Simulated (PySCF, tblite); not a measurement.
**C7H13BO2: geometry, infrared bands and NMR shifts**

Aim: predict the infrared bands and NMR shifts of C7H13BO2 (`C=CC(=O)[C@@H]1C[BH2-][O+](C)C1`).

Computed with tblite 0.8.0 and PySCF 2.14.0, with density-fitted response routines of our own, on a single molecule in the gas phase. Atoms count from 0, in the outputs and in this text.

## (1) Starting geometry

23 atoms, charge 0, multiplicity 1; geometry from: force field or distance geometry start.

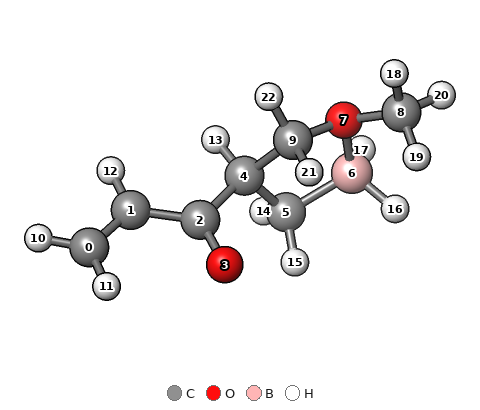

As it starts; carbon grey, oxygen red, boron pink, hydrogen white, atoms numbered.

## (2) Geometry optimisation with GFN2-xTB

Job settings and geometry (Å):

```
{"job": {"kind": "relax", "xc": "GFN2-xTB", "basis": "xTB"}, "charge": 0, "multiplicity": 1}
C      4.122200     0.183200     0.066700
C      2.880900     0.051500     0.554900
C      1.700400    -0.070300    -0.292400
O      1.807500    -0.025600    -1.560900
C      0.322100    -0.224000     0.332700
C     -0.388400    -1.492000    -0.117700
B     -1.911800    -1.034300    -0.197700
O     -1.945500     0.426000     0.155100
C     -2.867400     1.116000    -0.677000
C     -0.636900     0.900600    -0.059100
H      4.957400     0.264000     0.735200
H      4.288600     0.219200    -0.997900
H      2.760100     0.018200     1.650600
H      0.410400    -0.235500     1.433800
H     -0.243100    -2.298800     0.627500
H     -0.053000    -1.832600    -1.107000
H     -2.337200    -1.273100    -1.284200
H     -2.555600    -1.651100     0.606000
H     -2.868500     2.204700    -0.415000
H     -2.643200     1.017900    -1.760700
H     -3.911200     0.763400    -0.486100
H     -0.451200     1.203400    -1.124900
H     -0.441300     1.796200     0.594700
```

On the command line:

```sh
OMP_NUM_THREADS=1 python probes_run.py task.json out
```

One launch serves the whole session: the jobs run in the order shown.

The program printed:

```text
step      E/eV     max force
  0    -841.19285    3.721
  1    -841.47159    3.621
  2    -841.60443    0.795
  3    -841.65241    0.598
  4    -841.70571    0.433
  5    -841.72519    0.396
  6    -841.74012    0.250
  7    -841.75138    0.235
  8    -841.75909    0.240
  9    -841.76651    0.234
 10    -841.77134    0.162
 11    -841.77465    0.130
 12    -841.77751    0.136
 13    -841.78055    0.132
 14    -841.78372    0.142
 15    -841.78704    0.138
 16    -841.79039    0.137
 17    -841.79347    0.138
 18    -841.79587    0.118
 19    -841.79765    0.083
 20    -841.79923    0.091
 21    -841.80096    0.114
 22    -841.80314    0.132
 23    -841.80604    0.129
 24    -841.80941    0.135
 25    -841.81260    0.137
 26    -841.81527    0.106
 27    -841.81758    0.116
 28    -841.81995    0.114
 29    -841.82258    0.137
 30    -841.82502    0.123
 31    -841.82707    0.096
 32    -841.82904    0.094
 33    -841.83127    0.122
 34    -841.83378    0.147
 35    -841.83658    0.149
 36    -841.83989    0.140
 37    -841.84418    0.159
 38    -841.84976    0.199
 39    -841.85619    0.209
 40    -841.86254    0.232
 41    -841.86816    0.194
 42    -841.87258    0.148
 43    -841.87566    0.132
 44    -841.87478    0.290
 45    -841.87960    0.137
 46    -841.88145    0.100
 47    -841.88783    0.128
 48    -841.89089    0.181
 49    -841.89448    0.187
 50    -841.89791    0.146
 51    -841.90154    0.125
 52    -841.90401    0.115
 53    -841.90625    0.099
 54    -841.90842    0.169
 55    -841.91091    0.138
 56    -841.91365    0.118
 57    -841.91592    0.074
 58    -841.91689    0.075
 59    -841.91819    0.076
 60    -841.91926    0.063
 61    -841.92027    0.061
 62    -841.92104    0.055
 63    -841.92172    0.054
 64    -841.92241    0.071
 65    -841.92319    0.103
 66    -841.92407    0.090
 67    -841.92497    0.071
 68    -841.92576    0.065
 69    -841.92637    0.053
 70    -841.92696    0.059
 71    -841.92762    0.061
 72    -841.92845    0.062
 73    -841.92918    0.063
 74    -841.92978    0.056
 75    -841.93035    0.058
 76    -841.93109    0.086
 77    -841.93203    0.093
 78    -841.93308    0.098
 79    -841.93392    0.056
 80    -841.93464    0.054
 81    -841.93540    0.085
 82    -841.93648    0.112
 83    -841.93753    0.120
 84    -841.93836    0.075
 85    -841.93899    0.051
 86    -841.93960    0.057
 87    -841.94032    0.061
 88    -841.94112    0.073
 89    -841.94181    0.049
 90    -841.94229    0.042
 91    -841.94262    0.083
 92    -841.94291    0.054
 93    -841.94324    0.051
 94    -841.94359    0.034
 95    -841.94388    0.037
 96    -841.94413    0.029
 97    -841.94433    0.024
 98    -841.94446    0.019
 99    -841.94455    0.019
100    -841.94465    0.019
101    -841.94478    0.025
102    -841.94494    0.025
103    -841.94510    0.025
104    -841.94523    0.030
105    -841.94537    0.032
106    -841.94555    0.033
107    -841.94578    0.030
108    -841.94601    0.031
109    -841.94619    0.030
110    -841.94636    0.028
111    -841.94656    0.031
112    -841.94679    0.030
113    -841.94701    0.032
114    -841.94719    0.027
115    -841.94740    0.032
116    -841.94765    0.037
117    -841.94791    0.040
118    -841.94812    0.027
119    -841.94827    0.028
120    -841.94842    0.024
121    -841.94858    0.030
122    -841.94872    0.026
123    -841.94882    0.019
124    -841.94888    0.017
125    -841.94893    0.013
126    -841.94896    0.011
127    -841.94898    0.013
128    -841.94902    0.021
129    -841.94909    0.024
130    -841.94918    0.020
131    -841.94927    0.020
132    -841.94935    0.019
133    -841.94942    0.018
134    -841.94951    0.021
135    -841.94959    0.017
136    -841.94965    0.014
137    -841.94968    0.010
138    -841.94971    0.013
139    -841.94973    0.011
140    -841.94976    0.012
141    -841.94978    0.012
142    -841.94981    0.012
143    -841.94983    0.011
144    -841.94986    0.010
145    -841.94989    0.013
146    -841.94992    0.012
147    -841.94995    0.013
148    -841.94999    0.014
149    -841.95003    0.016
150    -841.95008    0.016
151    -841.95011    0.014
152    -841.95014    0.016
153    -841.95016    0.013
154    -841.95019    0.015
155    -841.95023    0.013
156    -841.95026    0.013
157    -841.95030    0.013
158    -841.95034    0.014
159    -841.95039    0.014
160    -841.95043    0.012
161    -841.95046    0.013
162    -841.95049    0.012
163    -841.95053    0.011
164    -841.95055    0.009
```

Hardware: 1 thread of Arm Neoverse V1, shared host.

The steps of the relaxation: (not every step is listed)

| step | energy from step 0 (eV) | largest force (eV/Å) |
| --- | --- | --- |
| 0 | 0.0000 | 3.7209 |
| 1 | -0.2787 | 3.6213 |
| 2 | -0.4116 | 0.7950 |
| 3 | -0.4596 | 0.5975 |
| 4 | -0.5129 | 0.4332 |
| 5 | -0.5323 | 0.3957 |
| 6 | -0.5473 | 0.2498 |
| 7 | -0.5585 | 0.2347 |
| 8 | -0.5662 | 0.2397 |
| 23 | -0.6132 | 0.1294 |
| 38 | -0.6569 | 0.1992 |
| 53 | -0.7134 | 0.0989 |
| 68 | -0.7329 | 0.0654 |
| 83 | -0.7447 | 0.1197 |
| 98 | -0.7516 | 0.0192 |
| 113 | -0.7542 | 0.0323 |
| 128 | -0.7562 | 0.0209 |
| 143 | -0.7570 | 0.0114 |
| 158 | -0.7575 | 0.0138 |
| 159 | -0.7575 | 0.0137 |
| 160 | -0.7576 | 0.0116 |
| 161 | -0.7576 | 0.0125 |
| 162 | -0.7576 | 0.0124 |
| 163 | -0.7577 | 0.0107 |
| 164 | -0.7577 | 0.0087 |

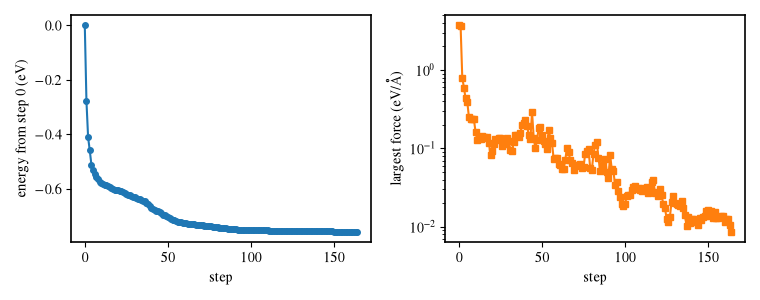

Energy and force, step by step.

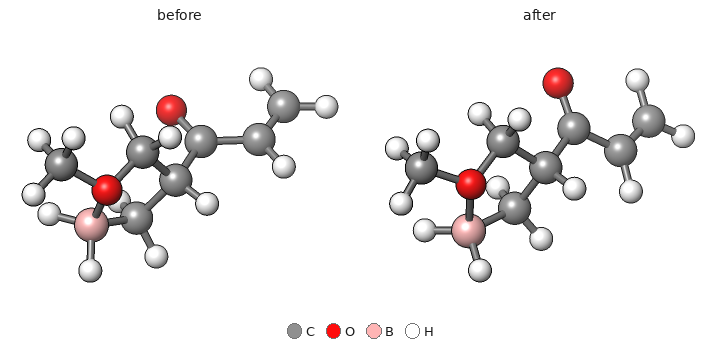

The geometry before (left) and after (right).

Close pairs (by a distance rule), those that changed most:

| bond | before (Å) | after (Å) | change (Å) |
| --- | --- | --- | --- |
| B6–O7 | 1.503 | 1.663 | +0.161 |
| C2–O3 | 1.274 | 1.214 | -0.060 |
| C5–B6 | 1.593 | 1.632 | +0.039 |
| C9–H22 | 1.126 | 1.096 | -0.030 |
| C8–H20 | 1.118 | 1.088 | -0.030 |
| C9–H21 | 1.123 | 1.097 | -0.026 |
| C8–H18 | 1.120 | 1.094 | -0.026 |
| C1–H12 | 1.103 | 1.080 | -0.023 |

The end geometry stands in the next job.

## (3) Infrared spectrum with GFN2-xTB

Job settings and geometry (Å):

```
{"job": {"kind": "ir", "xc": "GFN2-xTB", "basis": "xTB"}, "charge": 0, "multiplicity": 1}
C      4.057102    -0.266473     0.121888
C      2.788359    -0.343845     0.503535
C      1.722348     0.386186    -0.215785
O      1.937295     1.073615    -1.192782
C      0.334955     0.160275     0.329241
C     -0.144616    -1.256266    -0.047159
B     -1.772107    -1.159843     0.023060
O     -1.958281     0.492974     0.011165
C     -3.026805     0.986805    -0.765461
C     -0.699156     1.078851    -0.303077
H      4.851010    -0.783102     0.634036
H      4.327061     0.331777    -0.733893
H      2.484424    -0.936047     1.354170
H      0.323327     0.273806     1.416207
H      0.284393    -1.996247     0.625391
H      0.213387    -1.493323    -1.051022
H     -2.337699    -1.583334    -0.931320
H     -2.247862    -1.480860     1.061146
H     -3.119312     2.066580    -0.617597
H     -2.882918     0.774083    -1.829761
H     -3.930970     0.489974    -0.419254
H     -0.540679     1.110888    -1.388410
H     -0.668009     2.100511     0.092364
```

The program printed:

```text
mode    cm-1     km/mol
  1      42.7      6.46
  2      63.2      5.85
  3      80.2      4.35
  4      90.3      3.11
  5     148.5      5.98
  6     216.4      0.54
  7     243.9      5.76
  8     271.8      0.33
  9     305.4      4.69
 10     331.3      3.70
 11     362.1      0.70
 12     435.6     14.01
 13     471.1      0.39
 14     514.4     18.20
 15     554.7     26.40
 16     658.4     14.84
 17     716.5      4.42
 18     748.3     13.91
 19     858.0      5.95
 20     886.7      3.27
 21     897.9     20.22
 22     914.4      4.82
 23     941.7      5.04
 24     953.1     26.10
 25     979.8     45.43
 26    1015.0     21.69
 27    1031.9     18.71
 28    1053.1      9.47
 29    1061.7     95.95
 30    1078.8    147.43
 31    1100.8     14.50
 32    1112.7     28.32
 33    1125.2      7.86
 34    1156.9     55.85
 35    1169.3      1.53
 36    1195.0     40.08
 37    1221.1      5.92
 38    1233.8    130.06
 39    1271.2      5.86
 40    1279.8      2.66
 41    1292.8     12.94
 42    1341.3     10.01
 43    1379.1     17.07
 44    1402.4      1.13
 45    1461.2      8.52
 46    1468.5      8.41
 47    1475.7      1.51
 48    1509.6      4.18
 49    1652.3     69.13
 50    1718.4    242.20
 51    2485.9    218.57
 52    2505.5    206.85
 53    2916.7     20.27
 54    2937.9     31.15
 55    2947.3     20.23
 56    2953.6     20.93
 57    2967.0     33.09
 58    2979.9     76.84
 59    3021.7     47.96
 60    3039.9      5.89
 61    3080.4     19.30
 62    3097.0      7.27
 63    3130.7     24.89
```

Hardware: 1 thread of Arm Neoverse V1, shared host.

The strongest bands and the atoms that carry them (share of the mass-weighted mode):

| cm⁻¹ | km/mol | atoms |
| --- | --- | --- |
| 1062 | 96.0 | H17 33 %, H16 24 %, B6 15 % |
| 1079 | 147.4 | C2 22 %, H13 16 %, C4 11 % |
| 1234 | 130.1 | H16 41 %, H17 39 %, B6 11 % |
| 1652 | 69.1 | C1 45 %, C0 39 % |
| 1718 | 242.2 | C2 56 %, O3 33 % |
| 2486 | 218.6 | H16 90 % |
| 2506 | 206.8 | H17 91 % |
| 2980 | 76.8 | H15 85 % |

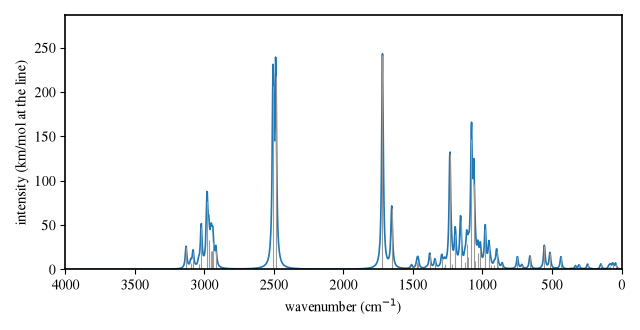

The infrared spectrum from these modes, unscaled. Lines are broadened to a width of 14 cm⁻¹ (Lorentzian).

## (4) Shielding tensors: PBE0/pcSseg-1

Settings changed since step 3:

```diff
@@ -1,2 +1,2 @@
-{"job": {"kind": "ir", "xc": "GFN2-xTB", "basis": "xTB"}, "charge": 0, "multiplicity": 1}
+{"job": {"kind": "nmr", "xc": "PBE0", "basis": "pcSseg-1"}, "charge": 0, "multiplicity": 1}
 C      4.057102    -0.266473     0.121888
```

Level: GIAO PBE0/pcSseg-1 NMR shielding, non-relativistic, gas phase.

The program printed:

```text
coarse grid: 18920 points
cycle   1  E = -449.0023238722  dE =  1.429e+00  |g| = 8.519e-01  |ddm| = 4.203e+00
cycle   2  E = -448.6482039417  dE =  3.541e-01  |g| = 1.607e+00  |ddm| = 2.529e+00
cycle   3  E = -449.1437685194  dE = -4.956e-01  |g| = 2.263e-01  |ddm| = 1.954e+00
cycle   4  E = -449.1547538605  dE = -1.099e-02  |g| = 7.755e-02  |ddm| = 2.764e-01
cycle   5  E = -449.1559839902  dE = -1.230e-03  |g| = 2.341e-02  |ddm| = 7.982e-02
cycle   6  E = -449.1560910223  dE = -1.070e-04  |g| = 7.003e-03  |ddm| = 2.012e-02
cycle   7  E = -449.1560998998  dE = -8.878e-06  |g| = 2.065e-03  |ddm| = 5.742e-03
final grid: 181920 points
cycle   8  E = -449.2385723424  dE = -4.706e-05  |g| = 1.832e-02  |ddm| = 4.522e-02
cycle   9  E = -449.2384564744  dE =  1.159e-04  |g| = 3.099e-02  |ddm| = 3.667e-02
cycle  10  E = -449.2386352664  dE = -1.788e-04  |g| = 4.341e-03  |ddm| = 2.590e-02
cycle  11  E = -449.2386388129  dE = -3.547e-06  |g| = 5.903e-04  |ddm| = 3.665e-03
cycle  12  E = -449.2386388774  dE = -6.450e-08  |g| = 2.167e-04  |ddm| = 6.393e-04
cycle  13  E = -449.2386388872  dE = -9.784e-09  |g| = 6.039e-05  |ddm| = 2.466e-04
cycle  14  E = -449.2386388880  dE = -8.325e-10  |g| = 1.781e-05  |ddm| = 5.993e-05
converged SCF energy = -449.2386388880

GIAO shielding tensors (ppm)
atom      isotropic    diamagn.    paramagn.     s11        s22        s33       span
  0 C       48.745     250.813    -202.067    -71.495     38.893    178.838    250.332
  1 C       46.435     258.137    -211.702    -70.160     63.771    145.693    215.853
  2 C      -16.244     250.398    -266.642   -106.117    -42.916    100.302    206.419
  3 O     -238.209     401.995    -640.204   -761.029   -353.141    399.543   1160.572
  4 C      130.466     255.474    -125.008    101.565    127.243    162.589     61.024
  5 C      163.527     252.219     -88.691    144.321    159.081    187.181     42.860
  6 B       94.161     188.187     -94.025     60.955     82.480    139.049     78.093
  7 O      312.511     401.508     -88.997    242.186    333.227    362.119    119.933
  8 C      122.283     241.195    -118.912     88.323     95.958    182.567     94.245
  9 C      104.700     251.840    -147.141     58.864     93.644    161.591    102.727
 10 H       25.606      26.705      -1.099     22.922     25.296     28.601      5.678
 11 H       24.694      30.306      -5.613     21.601     23.639     28.842      7.241
 12 H       24.942      32.755      -7.813     20.508     23.673     30.645     10.137
 13 H       28.562      35.244      -6.682     24.414     28.310     32.962      8.547
 14 H       30.452      33.080      -2.628     26.429     28.049     36.879     10.450
 15 H       30.783      33.891      -3.108     27.368     29.330     35.650      8.283
 16 H       28.397      31.804      -3.407     24.256     29.031     31.905      7.649
 17 H       28.122      31.460      -3.338     23.879     28.082     32.404      8.525
 18 H       28.127      27.047       1.079     24.011     25.283     35.086     11.075
 19 H       28.299      28.289       0.010     24.971     25.739     34.188      9.217
 20 H       27.693      26.692       1.000     23.360     25.079     34.639     11.279
 21 H       27.755      34.752      -6.997     22.565     27.778     32.922     10.357
 22 H       27.718      32.944      -5.226     23.687     27.605     31.863      8.176
```

Run time: 71 s. Hardware: 1 thread of Arm Neoverse V1, shared host; peak memory 1.1 GiB.

The references, computed at this level on geometries of the same kind, shield at (ppm): 1H TMS 31.72, 13C TMS 186.9, 17O H2O 336.1, 11B BF3·OEt2 100.1. Their shielding less the atom's gives the shift. The references are single molecules in the gas phase, so shifts against H2O, NH3, PH3, H3PO4 or CFCl3 are not on the usual liquid scales and can be off by tens of ppm. Atoms listed in one row are averaged.

| atoms | environment | σ (ppm) | δ (ppm) | δ scaled to CDCl3 |
| --- | --- | --- | --- | --- |
| C2 | ketone carbonyl carbon | -16.2 | 203.2 | 196.4 |
| C1 | α carbon of a C=C–C=O unit | 46.4 | 140.5 | 135.2 |
| C0 | β carbon of a C=C–C=O unit | 48.7 | 138.2 | 132.9 |
| C9 | sp3 CH2 bonded to O | 104.7 | 82.2 | 78.3 |
| C8 | methyl carbon bonded to O | 122.3 | 64.6 | 61.2 |
| C4 | sp3 CH α to a carbonyl | 130.5 | 56.5 | 53.2 |
| C5 | sp3 CH2 bonded to B | 163.5 | 23.4 | 20.9 |
| H11 | hydrogen on a β carbon of a C=C–C=O unit | 24.69 | 7.02 | 6.73 |
| H12 | hydrogen on an α carbon of a C=C–C=O unit | 24.94 | 6.78 | 6.49 |
| H10 | hydrogen on a β carbon of a C=C–C=O unit | 25.61 | 6.11 | 5.87 |
| H22 | hydrogen on an sp3 CH2 bonded to O | 27.72 | 4.00 | 3.88 |
| H21 | hydrogen on an sp3 CH2 bonded to O | 27.75 | 3.96 | 3.84 |
| H18, H19, H20 | hydrogen on a methyl carbon bonded to O | 28.04 | 3.68 | 3.57 |
| H17 | hydrogen on a boron bonded to C, O, in a 5-membered ring | 28.12 | 3.60 | – |
| H16 | hydrogen on a boron bonded to C, O, in a 5-membered ring | 28.40 | 3.32 | – |
| H13 | hydrogen on an sp3 CH α to a carbonyl | 28.56 | 3.15 | 3.08 |
| H14 | hydrogen on an sp3 CH2 bonded to B | 30.45 | 1.26 | 1.30 |
| H15 | hydrogen on an sp3 CH2 bonded to B | 30.78 | 0.93 | 0.99 |
| O3 | ketone oxygen | -238.2 | 574.3 | – |
| O7 | donor oxygen of a Lewis adduct | 312.5 | 23.6 | – |
| B6 | boron bonded to C, O, 2 H, in a 5-membered ring | 94.2 | 5.9 | – |

The scaled column applies a straight-line fit of computed shieldings to shifts measured in CDCl3 (root-mean-square error 0.16 ppm for H, 1.9 ppm for C).

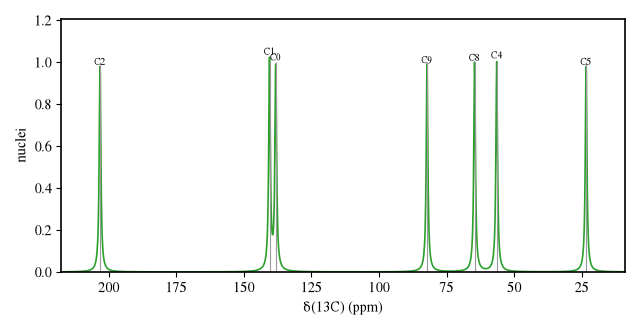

13C lines at the computed shifts, without couplings. Lines are broadened to a width of 0.72 ppm (Lorentzian).

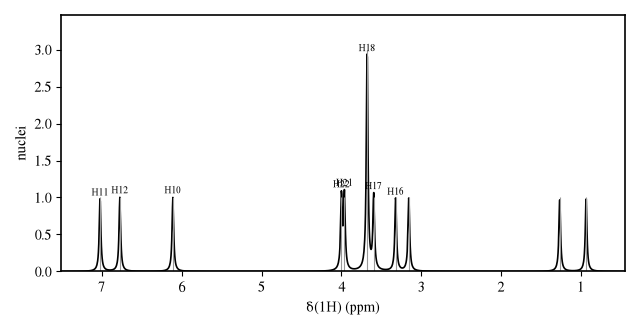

1H lines at the computed shifts, without couplings. Lines are broadened to a width of 0.02 ppm (Lorentzian).

Charges from the same density, by scheme (e):

| atoms | Mulliken | IAO | Hirshfeld | ESP fit |
| --- | --- | --- | --- | --- |
| C0 | -0.05 | -0.24 | -0.06 | -0.19 |
| C1 | -0.25 | -0.20 | -0.06 | -0.44 |
| C2 | 0.34 | 0.37 | 0.16 | 0.59 |
| O3 | -0.38 | -0.44 | -0.23 | -0.49 |
| C4 | -0.43 | -0.16 | -0.04 | -0.01 |
| C5 | -0.36 | -0.38 | -0.15 | -0.14 |
| B6 | 0.22 | -0.13 | 0.00 | 0.14 |
| O7 | -0.54 | -0.18 | 0.02 | 0.02 |
| C8 | -0.02 | -0.21 | -0.01 | -0.39 |
| C9 | 0.18 | -0.06 | 0.02 | -0.23 |

ESP fit charges:

C0 -0.19; C1 -0.44; C2 0.59; O3 -0.49; C4 -0.01; C5 -0.14; B6 0.14; O7 0.02; C8 -0.39; C9 -0.23; H10 0.16; H11 0.16; H12 0.20; H13 0.05; H14 0.03; H15 0.05; H16 -0.15; H17 -0.17; H18 0.17; H19 0.18; H20 0.19; H21 0.14; H22 0.13

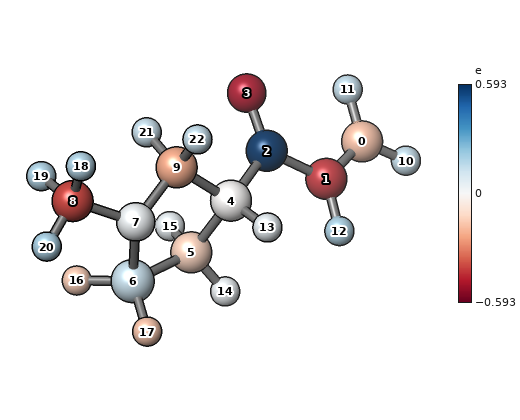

ESP fit charges, as colours on the atoms.

Mayer bond orders: C0–C1 1.94, C1–C2 0.98, C2–O3 1.98, C2–C4 0.93, C4–C5 0.99, C5–B6 0.91, B6–O7 0.42, O7–C8 0.85, O7–C9 0.80, C9–C4 1.01.

Ring of atoms C4, C5, B6, O7, C9: NICS(0) -7.4, NICS(1) -3.3, NICS(1)zz -2.0 ppm (means of both faces).

Orbitals, density, ELF and potential are computed afterwards from the orbital file.

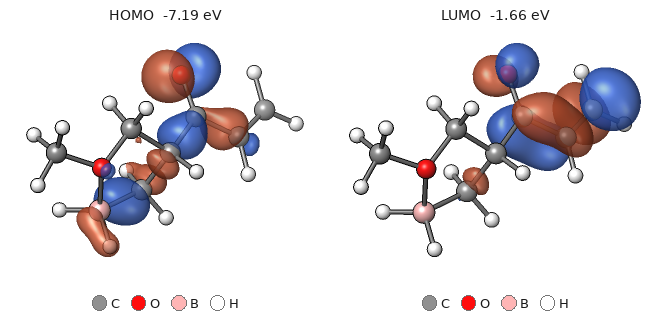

Frontier orbitals at PBE0/pcSseg-1; each surface holds 70 % of the orbital's density, blue and red mark the sign.

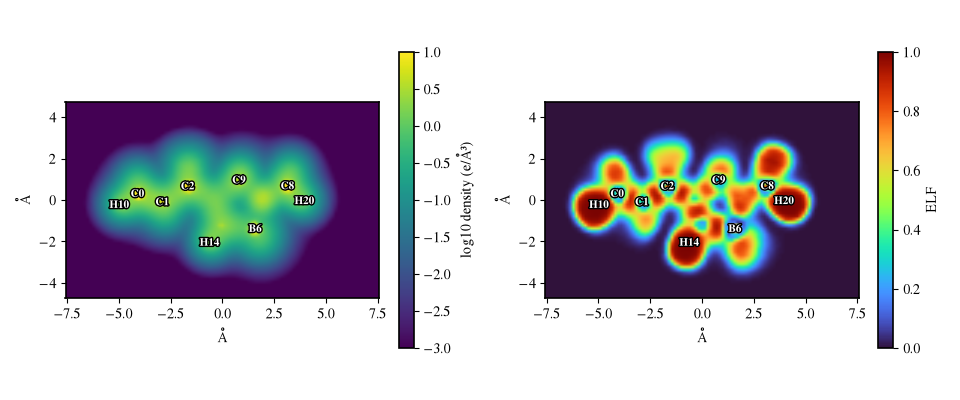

Density (left) and ELF (right) in a plane through or near 9 of the atoms.

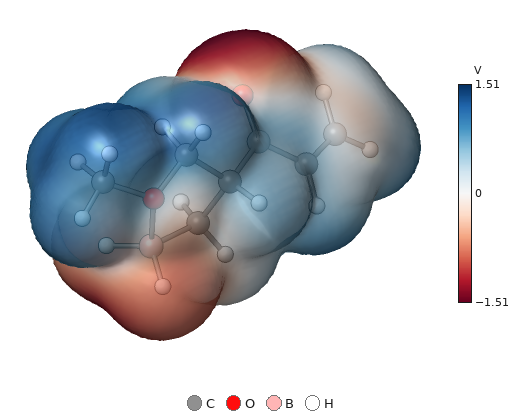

Electrostatic potential on the surface of density 0.002 e/bohr³; red is low, blue high. It runs from -1.51 V near O3 to 1.28 V near H18.

## (5) Outcome

| quantity | value |
| --- | --- |
| strongest single infrared mode (GFN2-xTB) | 1718 cm⁻¹, 242 km/mol |
| zero-point energy (GFN2-xTB) | 118.0 kcal/mol |
| 13C shifts against TMS (PBE0/pcSseg-1) | 203.2, 140.5, 138.2, 82.2, 64.6, 56.5, 23.4 ppm |
| 1H shifts against TMS (PBE0/pcSseg-1, means over atoms taken as alike) | 7.02, 6.78, 6.11, 4.00, 3.96, 3.68, 3.60, 3.32, 3.15, 1.26, 0.93 ppm |
| 17O shifts against H2O (PBE0/pcSseg-1) | 574.3, 23.6 ppm |
| 11B shifts against BF3·OEt2 (PBE0/pcSseg-1) | 5.9 ppm |
| surface potential, least and greatest | -1.51 V and 1.28 V |

**Reading.** Relaxing lowered the energy by 0.758 eV in 164 steps; the close pair that moved most is B6–O7, from 1.503 to 1.663 Å. All 63 modes are real, so the xTB geometry is a minimum. The strongest single mode, at 1718 cm⁻¹, moves mainly C2 and O3. GFN2-xTB is a fitted tight-binding method: band positions and strengths are rough. Its intensities can rank the bands wrongly. The most deshielded carbon is C2 (ketone carbonyl carbon), at 203.2 ppm: the double bond to the heteroatom, with no lone-pair donor beside it, deshields it most. At PBE0/pcSseg-1: The largest span, 1161 ppm, is at O3, where the paramagnetic term is -640 ppm. At PBE0/pcSseg-1, counted by nearest atom on the grid, the HOMO lies on O3 46 %; C4, C5 about 9 % each, the LUMO on C0, C2 about 24 % each; O3 17 %.
